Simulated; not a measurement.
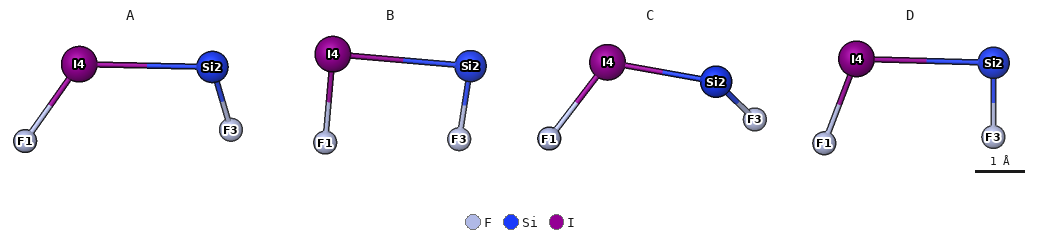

4 geometries from one relaxation of SiIF2 (charge +1), in shuffled order. A ball-and-stick model, seen at a tilt.

It is one of the separated reactants of a reaction.

The calculation used an electronic-structure code, RKS PBE-D4/def2-SVP. (force threshold 0.03 eV/Å; at most 250 steps)

> Order the frames from highest to lowest energy.

C, A, D, B. They are steps 0, 3, 7, 12, at +1.498 eV, +0.192 eV, +0.064 eV relative to the last. Over 11 accepted moves (12 points after the start) the energy falls by 1.498 eV. Largest force component: 4.1 eV/Å at the start, 0.027 eV/Å at the end. The line search rejected the trial step at point 10 of the run. F3 moves most after the best rigid fit: 0.89 Å. Largest moves by element: F 0.89 Å, I 0.51 Å, Si 0.51 Å. Among the contacts that change: Si2–I4 2.286 → 2.894 Å, Si2–F3 1.536 → 1.608 Å, F1–I4 1.990 → 1.940 Å. Among the angles between lasting bonds that change: F3–Si2–I4 123.3° → 89.2°, F1–I4–Si2 116.7° → 87.0°. Groups turn about Si2–I4 by about 70°.

Cost: the run behind this (4 atoms in its input) took 9 s (wall time) on 2 threads of Intel Xeon Platinum 8488C. Launch command: `dft run in.yaml --threads 2 --pin off --events-out ev --progress --plain --max-ram 4352MiB`. The host was shared with other jobs. The program was a development build.
